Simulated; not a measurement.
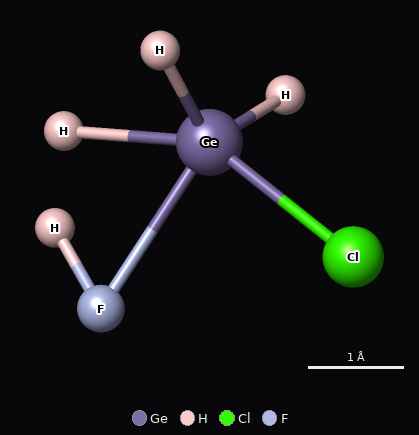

The structure as given in the input (ball-and-stick view, seen at a tilt). Sticks mark near contacts. Bond lengths as drawn: Cl–Ge 2.20 Å, F–Ge 2.09 Å, F–H 1.13 Å and Ge–H 1.54 to 1.81 Å.

# Molecular dynamics, with input and output: GeH₄ClF (part 1 of 4)

System: GeH₄ClF.
Method: RKS PBE/def2-SVP.

It belongs to a series of runs on one base structure; here: dynamics from the highest image of the converged band.

What the program printed:
```
Engine: dft, aarch64-unknown-linux-gnu
Functional definition: PBE
  parameter kappa = 0.804
  parameter beta = 0.06672455060314922
  exchange = pbe_x(kappa = kappa, mu = beta*pi^2/3)
  correlation = pbe_c(beta = beta)
926 factors; their error is unknown
mean field evaluation 1: about -71790.7243 eV, gradient 3.6e1 eV
mean field evaluation 2: about -71783.4447 eV, gradient 7.7e1 eV
mean field evaluation 4: about -71792.5566 eV, gradient 3.5e0 eV
mean field evaluation 8: about -71792.5242 eV, gradient 1.3e-1 eV
mean field evaluation 16: about -71792.5243 eV, gradient 1.5e-5 eV
mean field -71792.52425378 eV, -2638.3266036058 hartree, gradient 1.5e-5 eV, S^2 0.000000; 0 other end points of the search recorded, 0 dependent functions left out
the calculation of the forces begins
reference -71792.52428354 eV, -2638.3266046995 hartree; 31, 31 occupied and 53, 53 virtual orbitals, 926 factors
md step     0: t =     0.00 fs  T =   100.0 K  F+E_penalty+E_count = -71792.52425378 eV  E_kin = 0.064630 eV  conserved = -71792.45962378 eV  (25 SCF iters)
these checks for a lower state are left out or cut short: starts, cluster_reference, orbital_swaps, neighbouring_geometries, increment
926 factors; their error is unknown
mean field -71792.52405234 eV, -2638.3265962030 hartree, gradient 7.5e-6 eV, S^2 0.000000; 0 other end points of the search recorded, 0 dependent functions left out
the calculation of the forces begins
reference -71792.52408210 eV, -2638.3265972965 hartree; 31, 31 occupied and 53, 53 virtual orbitals, 926 factors
md step     1: t =     0.50 fs  T =    99.7 K  F+E_penalty+E_count = -71792.52405234 eV  E_kin = 0.064432 eV  conserved = -71792.45962024 eV  (30 SCF iters)
[... from here on the SCF iterations and repeated set-up lines of each step are left out, up to the last step ...]
md step     2: t =     1.00 fs  T =    98.5 K  F+E_penalty+E_count = -71792.52326787 eV  E_kin = 0.063655 eV  conserved = -71792.45961253 eV  (30 SCF iters)
md step     3: t =     1.50 fs  T =    96.6 K  F+E_penalty+E_count = -71792.52201878 eV  E_kin = 0.062418 eV  conserved = -71792.45960127 eV  (30 SCF iters)
md step     4: t =     2.00 fs  T =    94.2 K  F+E_penalty+E_count = -71792.52047802 eV  E_kin = 0.060891 eV  conserved = -71792.45958733 eV  (30 SCF iters)
md step     5: t =     2.50 fs  T =    91.7 K  F+E_penalty+E_count = -71792.51885754 eV  E_kin = 0.059285 eV  conserved = -71792.45957273 eV  (30 SCF iters)
md step     6: t =     3.00 fs  T =    89.5 K  F+E_penalty+E_count = -71792.51738652 eV  E_kin = 0.057829 eV  conserved = -71792.45955774 eV  (30 SCF iters)
md step     7: t =     3.50 fs  T =    87.8 K  F+E_penalty+E_count = -71792.51629568 eV  E_kin = 0.056751 eV  conserved = -71792.45954434 eV  (30 SCF iters)
md step     8: t =     4.00 fs  T =    87.1 K  F+E_penalty+E_count = -71792.51579697 eV  E_kin = 0.056264 eV  conserved = -71792.45953285 eV  (30 SCF iters)
md step     9: t =     4.50 fs  T =    87.5 K  F+E_penalty+E_count = -71792.51607260 eV  E_kin = 0.056549 eV  conserved = -71792.45952369 eV  (30 SCF iters)
md step    10: t =     5.00 fs  T =    89.4 K  F+E_penalty+E_count = -71792.51726762 eV  E_kin = 0.057751 eV  conserved = -71792.45951688 eV  (30 SCF iters)
md step    11: t =     5.50 fs  T =    92.8 K  F+E_penalty+E_count = -71792.51948929 eV  E_kin = 0.059977 eV  conserved = -71792.45951209 eV  (30 SCF iters)
md step    12: t =     6.00 fs  T =    97.9 K  F+E_penalty+E_count = -71792.52281209 eV  E_kin = 0.063303 eV  conserved = -71792.45950867 eV  (30 SCF iters)
md step    13: t =     6.50 fs  T =   104.9 K  F+E_penalty+E_count = -71792.52728775 eV  E_kin = 0.067781 eV  conserved = -71792.45950635 eV  (30 SCF iters)
md step    14: t =     7.00 fs  T =   113.6 K  F+E_penalty+E_count = -71792.53295544 eV  E_kin = 0.073452 eV  conserved = -71792.45950362 eV  (30 SCF iters)
md step    15: t =     7.50 fs  T =   124.3 K  F+E_penalty+E_count = -71792.53985611 eV  E_kin = 0.080356 eV  conserved = -71792.45950030 eV  (29 SCF iters)
md step    16: t =     8.00 fs  T =   137.0 K  F+E_penalty+E_count = -71792.54804083 eV  E_kin = 0.088544 eV  conserved = -71792.45949646 eV  (25 SCF iters)
md step    17: t =     8.50 fs  T =   151.8 K  F+E_penalty+E_count = -71792.55757628 eV  E_kin = 0.098084 eV  conserved = -71792.45949218 eV  (28 SCF iters)
md step    18: t =     9.00 fs  T =   168.7 K  F+E_penalty+E_count = -71792.56854637 eV  E_kin = 0.109058 eV  conserved = -71792.45948809 eV  (28 SCF iters)
md step    19: t =     9.50 fs  T =   188.1 K  F+E_penalty+E_count = -71792.58104883 eV  E_kin = 0.121564 eV  conserved = -71792.45948469 eV  (29 SCF iters)
md step    20: t =    10.00 fs  T =   210.0 K  F+E_penalty+E_count = -71792.59519143 eV  E_kin = 0.135709 eV  conserved = -71792.45948255 eV  (28 SCF iters)
md step    21: t =    10.50 fs  T =   234.6 K  F+E_penalty+E_count = -71792.61109116 eV  E_kin = 0.151610 eV  conserved = -71792.45948122 eV  (28 SCF iters)
md step    22: t =    11.00 fs  T =   262.1 K  F+E_penalty+E_count = -71792.62888550 eV  E_kin = 0.169407 eV  conserved = -71792.45947896 eV  (28 SCF iters)
md step    23: t =    11.50 fs  T =   292.9 K  F+E_penalty+E_count = -71792.64876093 eV  E_kin = 0.189288 eV  conserved = -71792.45947249 eV  (27 SCF iters)
md step    24: t =    12.00 fs  T =   327.3 K  F+E_penalty+E_count = -71792.67099810 eV  E_kin = 0.211540 eV  conserved = -71792.45945826 eV  (27 SCF iters)
md step    25: t =    12.50 fs  T =   366.1 K  F+E_penalty+E_count = -71792.69601492 eV  E_kin = 0.236580 eV  conserved = -71792.45943484 eV  (28 SCF iters)
md step    26: t =    13.00 fs  T =   410.0 K  F+E_penalty+E_count = -71792.72436903 eV  E_kin = 0.264963 eV  conserved = -71792.45940626 eV  (29 SCF iters)
md step    27: t =    13.50 fs  T =   460.0 K  F+E_penalty+E_count = -71792.75667313 eV  E_kin = 0.297289 eV  conserved = -71792.45938380 eV  (28 SCF iters)
md step    28: t =    14.00 fs  T =   516.8 K  F+E_penalty+E_count = -71792.79340470 eV  E_kin = 0.334022 eV  conserved = -71792.45938286 eV  (28 SCF iters)
md step    29: t =    14.50 fs  T =   580.6 K  F+E_penalty+E_count = -71792.83466333 eV  E_kin = 0.375248 eV  conserved = -71792.45941505 eV  (29 SCF iters)
md step    30: t =    15.00 fs  T =   650.7 K  F+E_penalty+E_count = -71792.88000035 eV  E_kin = 0.420522 eV  conserved = -71792.45947869 eV  (28 SCF iters)
md step    31: t =    15.50 fs  T =   725.5 K  F+E_penalty+E_count = -71792.92845372 eV  E_kin = 0.468897 eV  conserved = -71792.45955669 eV  (28 SCF iters)
md step    32: t =    16.00 fs  T =   803.3 K  F+E_penalty+E_count = -71792.97881809 eV  E_kin = 0.519194 eV  conserved = -71792.45962404 eV  (27 SCF iters)
md step    33: t =    16.50 fs  T =   882.5 K  F+E_penalty+E_count = -71793.03003478 eV  E_kin = 0.570374 eV  conserved = -71792.45966109 eV  (27 SCF iters)
md step    34: t =    17.00 fs  T =   962.2 K  F+E_penalty+E_count = -71793.08150581 eV  E_kin = 0.621843 eV  conserved = -71792.45966279 eV  (26 SCF iters)
md step    35: t =    17.50 fs  T =  1042.2 K  F+E_penalty+E_count = -71793.13318477 eV  E_kin = 0.673545 eV  conserved = -71792.45963964 eV  (27 SCF iters)
md step    36: t =    18.00 fs  T =  1123.0 K  F+E_penalty+E_count = -71793.18541896 eV  E_kin = 0.725806 eV  conserved = -71792.45961278 eV  (27 SCF iters)
md step    37: t =    18.50 fs  T =  1205.4 K  F+E_penalty+E_count = -71793.23862427 eV  E_kin = 0.779019 eV  conserved = -71792.45960529 eV  (27 SCF iters)
md step    38: t =    19.00 fs  T =  1289.3 K  F+E_penalty+E_count = -71793.29293010 eV  E_kin = 0.833297 eV  conserved = -71792.45963273 eV  (27 SCF iters)
md step    39: t =    19.50 fs  T =  1374.4 K  F+E_penalty+E_count = -71793.34794028 eV  E_kin = 0.888244 eV  conserved = -71792.45969596 eV  (27 SCF iters)
md step    40: t =    20.00 fs  T =  1459.0 K  F+E_penalty+E_count = -71793.40272774 eV  E_kin = 0.942951 eV  conserved = -71792.45977658 eV  (27 SCF iters)
md step    41: t =    20.50 fs  T =  1541.5 K  F+E_penalty+E_count = -71793.45612274 eV  E_kin = 0.996281 eV  conserved = -71792.45984150 eV  (27 SCF iters)
md step    42: t =    21.00 fs  T =  1620.6 K  F+E_penalty+E_count = -71793.50722437 eV  E_kin = 1.047368 eV  conserved = -71792.45985627 eV  (28 SCF iters)
md step    43: t =    21.50 fs  T =  1695.9 K  F+E_penalty+E_count = -71793.55590168 eV  E_kin = 1.096091 eV  conserved = -71792.45981069 eV  (27 SCF iters)
md step    44: t =    22.00 fs  T =  1768.8 K  F+E_penalty+E_count = -71793.60291895 eV  E_kin = 1.143185 eV  conserved = -71792.45973443 eV  (27 SCF iters)
md step    45: t =    22.50 fs  T =  1840.9 K  F+E_penalty+E_count = -71793.64945672 eV  E_kin = 1.189769 eV  conserved = -71792.45968731 eV  (27 SCF iters)
md step    46: t =    23.00 fs  T =  1913.2 K  F+E_penalty+E_count = -71793.69621933 eV  E_kin = 1.236505 eV  conserved = -71792.45971422 eV  (27 SCF iters)
md step    47: t =    23.50 fs  T =  1985.1 K  F+E_penalty+E_count = -71793.74277336 eV  E_kin = 1.282965 eV  conserved = -71792.45980809 eV  (26 SCF iters)
md step    48: t =    24.00 fs  T =  2054.4 K  F+E_penalty+E_count = -71793.78766920 eV  E_kin = 1.327756 eV  conserved = -71792.45991301 eV  (26 SCF iters)
md step    49: t =    24.50 fs  T =  2118.7 K  F+E_penalty+E_count = -71793.82927590 eV  E_kin = 1.369305 eV  conserved = -71792.45997106 eV  (26 SCF iters)
md step    50: t =    25.00 fs  T =  2176.6 K  F+E_penalty+E_count = -71793.86666937 eV  E_kin = 1.406708 eV  conserved = -71792.45996121 eV  (26 SCF iters)
md step    51: t =    25.50 fs  T =  2228.2 K  F+E_penalty+E_count = -71793.89997384 eV  E_kin = 1.440068 eV  conserved = -71792.45990628 eV  (26 SCF iters)
md step    52: t =    26.00 fs  T =  2274.8 K  F+E_penalty+E_count = -71793.93003753 eV  E_kin = 1.470188 eV  conserved = -71792.45984999 eV  (26 SCF iters)
md step    53: t =    26.50 fs  T =  2317.7 K  F+E_penalty+E_count = -71793.95775196 eV  E_kin = 1.497918 eV  conserved = -71792.45983355 eV  (26 SCF iters)
md step    54: t =    27.00 fs  T =  2357.3 K  F+E_penalty+E_count = -71793.98340707 eV  E_kin = 1.523530 eV  conserved = -71792.45987727 eV  (25 SCF iters)
md step    55: t =    27.50 fs  T =  2392.7 K  F+E_penalty+E_count = -71794.00637179 eV  E_kin = 1.546399 eV  conserved = -71792.45997312 eV  (27 SCF iters)
md step    56: t =    28.00 fs  T =  2421.7 K  F+E_penalty+E_count = -71794.02522535 eV  E_kin = 1.565139 eV  conserved = -71792.46008650 eV  (26 SCF iters)
md step    57: t =    28.50 fs  T =  2441.8 K  F+E_penalty+E_count = -71794.03830877 eV  E_kin = 1.578141 eV  conserved = -71792.46016780 eV  (26 SCF iters)
md step    58: t =    29.00 fs  T =  2451.4 K  F+E_penalty+E_count = -71794.04449100 eV  E_kin = 1.584313 eV  conserved = -71792.46017794 eV  (26 SCF iters)
md step    59: t =    29.50 fs  T =  2450.3 K  F+E_penalty+E_count = -71794.04375062 eV  E_kin = 1.583633 eV  conserved = -71792.46011810 eV  (26 SCF iters)
md step    60: t =    30.00 fs  T =  2440.2 K  F+E_penalty+E_count = -71794.03713125 eV  E_kin = 1.577092 eV  conserved = -71792.46003886 eV  (26 SCF iters)
md step    61: t =    30.50 fs  T =  2422.9 K  F+E_penalty+E_count = -71794.02595407 eV  E_kin = 1.565944 eV  conserved = -71792.46001017 eV  (26 SCF iters)
md step    62: t =    31.00 fs  T =  2399.4 K  F+E_penalty+E_count = -71794.01077302 eV  E_kin = 1.550710 eV  conserved = -71792.46006284 eV  (26 SCF iters)
md step    63: t =    31.50 fs  T =  2368.5 K  F+E_penalty+E_count = -71793.99091721 eV  E_kin = 1.530757 eV  conserved = -71792.46016063 eV  (26 SCF iters)
md step    64: t =    32.00 fs  T =  2328.3 K  F+E_penalty+E_count = -71793.96503397 eV  E_kin = 1.504805 eV  conserved = -71792.46022943 eV  (27 SCF iters)
md step    65: t =    32.50 fs  T =  2277.5 K  F+E_penalty+E_count = -71793.93219614 eV  E_kin = 1.471980 eV  conserved = -71792.46021644 eV  (26 SCF iters)
md step    66: t =    33.00 fs  T =  2216.6 K  F+E_penalty+E_count = -71793.89272062 eV  E_kin = 1.432602 eV  conserved = -71792.46011888 eV  (27 SCF iters)
md step    67: t =    33.50 fs  T =  2148.0 K  F+E_penalty+E_count = -71793.84822639 eV  E_kin = 1.388251 eV  conserved = -71792.45997555 eV  (27 SCF iters)
md step    68: t =    34.00 fs  T =  2075.2 K  F+E_penalty+E_count = -71793.80105319 eV  E_kin = 1.341216 eV  conserved = -71792.45983669 eV  (28 SCF iters)
md step    69: t =    34.50 fs  T =  2001.8 K  F+E_penalty+E_count = -71793.75348218 eV  E_kin = 1.293744 eV  conserved = -71792.45973793 eV  (28 SCF iters)
md step    70: t =    35.00 fs  T =  1930.2 K  F+E_penalty+E_count = -71793.70716181 eV  E_kin = 1.247473 eV  conserved = -71792.45968927 eV  (28 SCF iters)
md step    71: t =    35.50 fs  T =  1861.8 K  F+E_penalty+E_count = -71793.66295028 eV  E_kin = 1.203278 eV  conserved = -71792.45967185 eV  (28 SCF iters)
md step    72: t =    36.00 fs  T =  1797.3 K  F+E_penalty+E_count = -71793.62121593 eV  E_kin = 1.161570 eV  conserved = -71792.45964607 eV  (28 SCF iters)
md step    73: t =    36.50 fs  T =  1737.4 K  F+E_penalty+E_count = -71793.58246321 eV  E_kin = 1.122894 eV  conserved = -71792.45956950 eV  (25 SCF iters)
md step    74: t =    37.00 fs  T =  1684.3 K  F+E_penalty+E_count = -71793.54797867 eV  E_kin = 1.088552 eV  conserved = -71792.45942619 eV  (25 SCF iters)
md step    75: t =    37.50 fs  T =  1641.3 K  F+E_penalty+E_count = -71793.52004923 eV  E_kin = 1.060800 eV  conserved = -71792.45924965 eV  (26 SCF iters)
md step    76: t =    38.00 fs  T =  1612.7 K  F+E_penalty+E_count = -71793.50142155 eV  E_kin = 1.042306 eV  conserved = -71792.45911508 eV  (26 SCF iters)
md step    77: t =    38.50 fs  T =  1601.6 K  F+E_penalty+E_count = -71793.49417123 eV  E_kin = 1.035085 eV  conserved = -71792.45908599 eV  (26 SCF iters)
md step    78: t =    39.00 fs  T =  1608.5 K  F+E_penalty+E_count = -71793.49875382 eV  E_kin = 1.039590 eV  conserved = -71792.45916404 eV  (25 SCF iters)
md step    79: t =    39.50 fs  T =  1631.9 K  F+E_penalty+E_count = -71793.51398040 eV  E_kin = 1.054691 eV  conserved = -71792.45928944 eV  (25 SCF iters)
md step    80: t =    40.00 fs  T =  1668.8 K  F+E_penalty+E_count = -71793.53790912 eV  E_kin = 1.078518 eV  conserved = -71792.45939159 eV  (25 SCF iters)
md step    81: t =    40.50 fs  T =  1716.6 K  F+E_penalty+E_count = -71793.56890923 eV  E_kin = 1.109469 eV  conserved = -71792.45944012 eV  (25 SCF iters)
md step    82: t =    41.00 fs  T =  1774.3 K  F+E_penalty+E_count = -71793.60615215 eV  E_kin = 1.146700 eV  conserved = -71792.45945241 eV  (26 SCF iters)
md step    83: t =    41.50 fs  T =  1841.1 K  F+E_penalty+E_count = -71793.64937011 eV  E_kin = 1.189899 eV  conserved = -71792.45947066 eV  (26 SCF iters)
md step    84: t =    42.00 fs  T =  1916.6 K  F+E_penalty+E_count = -71793.69821052 eV  E_kin = 1.238677 eV  conserved = -71792.45953311 eV  (26 SCF iters)
md step    85: t =    42.50 fs  T =  1999.0 K  F+E_penalty+E_count = -71793.75163074 eV  E_kin = 1.291975 eV  conserved = -71792.45965583 eV  (26 SCF iters)
md step    86: t =    43.00 fs  T =  2085.4 K  F+E_penalty+E_count = -71793.80763856 eV  E_kin = 1.347813 eV  conserved = -71792.45982598 eV  (25 SCF iters)
md step    87: t =    43.50 fs  T =  2171.6 K  F+E_penalty+E_count = -71793.86349694 eV  E_kin = 1.403493 eV  conserved = -71792.46000377 eV  (26 SCF iters)
md step    88: t =    44.00 fs  T =  2253.1 K  F+E_penalty+E_count = -71793.91634754 eV  E_kin = 1.456210 eV  conserved = -71792.46013734 eV  (25 SCF iters)
md step    89: t =    44.50 fs  T =  2326.8 K  F+E_penalty+E_count = -71793.96402592 eV  E_kin = 1.503840 eV  conserved = -71792.46018587 eV  (26 SCF iters)
md step    90: t =    45.00 fs  T =  2391.3 K  F+E_penalty+E_count = -71794.00567561 eV  E_kin = 1.545526 eV  conserved = -71792.46014984 eV  (26 SCF iters)
md step    91: t =    45.50 fs  T =  2447.2 K  F+E_penalty+E_count = -71794.04171720 eV  E_kin = 1.581637 eV  conserved = -71792.46008016 eV  (26 SCF iters)
md step    92: t =    46.00 fs  T =  2495.7 K  F+E_penalty+E_count = -71794.07305266 eV  E_kin = 1.613002 eV  conserved = -71792.46005076 eV  (25 SCF iters)
md step    93: t =    46.50 fs  T =  2537.3 K  F+E_penalty+E_count = -71794.09997483 eV  E_kin = 1.639878 eV  conserved = -71792.46009676 eV  (24 SCF iters)
md step    94: t =    47.00 fs  T =  2570.7 K  F+E_penalty+E_count = -71794.12164016 eV  E_kin = 1.661453 eV  conserved = -71792.46018728 eV  (25 SCF iters)
md step    95: t =    47.50 fs  T =  2593.7 K  F+E_penalty+E_count = -71794.13653159 eV  E_kin = 1.676280 eV  conserved = -71792.46025148 eV  (25 SCF iters)
md step    96: t =    48.00 fs  T =  2604.5 K  F+E_penalty+E_count = -71794.14350811 eV  E_kin = 1.683268 eV  conserved = -71792.46024024 eV  (26 SCF iters)
md step    97: t =    48.50 fs  T =  2603.2 K  F+E_penalty+E_count = -71794.14258423 eV  E_kin = 1.682432 eV  conserved = -71792.46015209 eV  (25 SCF iters)
md step    98: t =    49.00 fs  T =  2591.6 K  F+E_penalty+E_count = -71794.13496829 eV  E_kin = 1.674940 eV  conserved = -71792.46002792 eV  (25 SCF iters)
md step    99: t =    49.50 fs  T =  2572.4 K  F+E_penalty+E_count = -71794.12246009 eV  E_kin = 1.662542 eV  conserved = -71792.45991842 eV  (25 SCF iters)
md step   100: t =    50.00 fs  T =  2548.0 K  F+E_penalty+E_count = -71794.10666001 eV  E_kin = 1.646800 eV  conserved = -71792.45986023 eV  (25 SCF iters)
md step   101: t =    50.50 fs  T =  2519.8 K  F+E_penalty+E_count = -71794.08838729 eV  E_kin = 1.628525 eV  conserved = -71792.45986250 eV  (26 SCF iters)
md step   102: t =    51.00 fs  T =  2487.4 K  F+E_penalty+E_count = -71794.06753313 eV  E_kin = 1.607629 eV  conserved = -71792.45990447 eV  (25 SCF iters)
md step   103: t =    51.50 fs  T =  2450.0 K  F+E_penalty+E_count = -71794.04339199 eV  E_kin = 1.583449 eV  conserved = -71792.45994258 eV  (26 SCF iters)
md step   104: t =    52.00 fs  T =  2406.6 K  F+E_penalty+E_count = -71794.01534657 eV  E_kin = 1.555417 eV  conserved = -71792.45992930 eV  (25 SCF iters)
md step   105: t =    52.50 fs  T =  2357.7 K  F+E_penalty+E_count = -71793.98359543 eV  E_kin = 1.523753 eV  conserved = -71792.45984227 eV  (25 SCF iters)
md step   106: t =    53.00 fs  T =  2305.1 K  F+E_penalty+E_count = -71793.94947049 eV  E_kin = 1.489763 eV  conserved = -71792.45970779 eV  (25 SCF iters)
md step   107: t =    53.50 fs  T =  2251.9 K  F+E_penalty+E_count = -71793.91500470 eV  E_kin = 1.455410 eV  conserved = -71792.45959512 eV  (25 SCF iters)
md step   108: t =    54.00 fs  T =  2200.7 K  F+E_penalty+E_count = -71793.88189273 eV  E_kin = 1.422328 eV  conserved = -71792.45956437 eV  (25 SCF iters)
md step   109: t =    54.50 fs  T =  2152.2 K  F+E_penalty+E_count = -71793.85058770 eV  E_kin = 1.390970 eV  conserved = -71792.45961725 eV  (25 SCF iters)
md step   110: t =    55.00 fs  T =  2105.2 K  F+E_penalty+E_count = -71793.82027299 eV  E_kin = 1.360578 eV  conserved = -71792.45969529 eV  (25 SCF iters)
md step   111: t =    55.50 fs  T =  2057.9 K  F+E_penalty+E_count = -71793.78973415 eV  E_kin = 1.330005 eV  conserved = -71792.45972958 eV  (25 SCF iters)
md step   112: t =    56.00 fs  T =  2009.5 K  F+E_penalty+E_count = -71793.75840575 eV  E_kin = 1.298715 eV  conserved = -71792.45969058 eV  (25 SCF iters)
md step   113: t =    56.50 fs  T =  1960.8 K  F+E_penalty+E_count = -71793.72684260 eV  E_kin = 1.267244 eV  conserved = -71792.45959893 eV  (26 SCF iters)
```

The PBE/def2-SVP dynamics run behind this (7 atoms in its input) took 3.9 min of wall time on 2 threads of Arm Neoverse V1, with a peak memory of 0.13 GiB. The command was `dft run input.yaml --threads 2 --pin off --max-ram 3072MiB --backend cpu --events-out ev --progress --plain --runs-dir out`. The host was shared with other jobs. The program was a development build.
